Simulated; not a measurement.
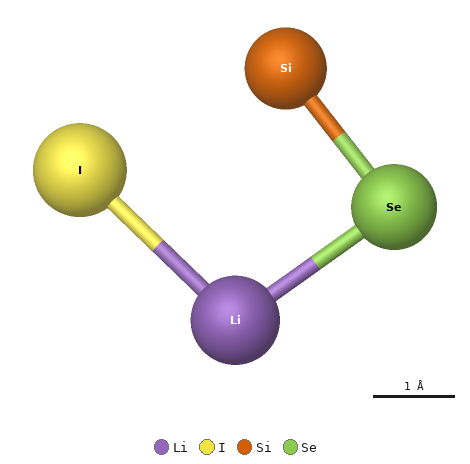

*The input geometry (ball-and-stick view, seen on its broad side). Sticks mark near contacts.*

Bond lengths as drawn: I–Li 2.70 Å, Li–Se 2.41 Å and Se–Si 2.20 Å.

**LiSiSeI: single-point calculation**

The run: single-point calculation of LiSiSeI. Method and program: B3LYP/def2-SVP, RKS, core potentials def2-SVP.

The geometry comes from this level: GFN2-xTB.

**Input file**
```yaml
crystal:
  periodic: [false, false, false]
  atoms:
    - {symbol: Li, position_ang: [-1.497070, -0.599580, -0.046520]}
    - {symbol: I, position_ang: [0.460730, -0.827420, -1.890730]}
    - {symbol: Si, position_ang: [1.396120, 0.710330, 0.308930]}
    - {symbol: Se, position_ang: [-0.359790, 0.716670, 1.628310]}
basis:
  gaussian: {orbitals: def2-SVP}
hamiltonian: {xc: {name: B3LYP}}
```

Run as:
```bash
dft run job.yaml --threads 1 --pin off --max-ram 2610MiB --events-out events.jsonl --progress --plain --runs-dir runs
```

**What the program printed**
```
Functional definition: B3LYP
  name "B3LYP"
  parameter a0 = 0.2
  parameter ax = 0.72
  parameter ac = 0.81
  exchange = (1 - a0 - ax)*slater_x + ax*b88_x + a0*exact_x
  correlation = (1 - ac)*vwn_rpa_c + ac*lyp_c
937 factors; integrals over basis functions are off by at most 9.6e-4 eV
mean field evaluation 1: about -81528.1170 eV, gradient 1.8e1 eV
mean field evaluation 2: about -81523.2440 eV, gradient 4.2e1 eV
mean field evaluation 4: about -81529.4483 eV, gradient 1.9e0 eV
mean field evaluation 8: about -81529.4735 eV, gradient 1.8e-1 eV
mean field evaluation 16: about -81529.4736 eV, gradient 8.1e-5 eV
mean field -81529.47363524 eV, -2996.1528934331 hartree, gradient 8.1e-5 eV, S^2 0.000000; 0 other end points of the search recorded, 0 dependent functions left out
reference -81529.47390457 eV, -2996.1529033306 hartree; 38, 38 occupied and 47, 47 virtual orbitals, 937 factors
Total energy: -81529.47390457 eV, -2996.1529033306 hartree
```

**Results in brief**

```tsv
quantity	value
outcome	converged
total energy	−2996.152903 hartree
basis functions	85
SCF solution under orbital rotations	stable
hardware	1 thread of Intel Xeon @ 2.70GHz, 189 GiB of memory available, shared host
wall time	3.9 s
peak memory	0.2 GiB
```
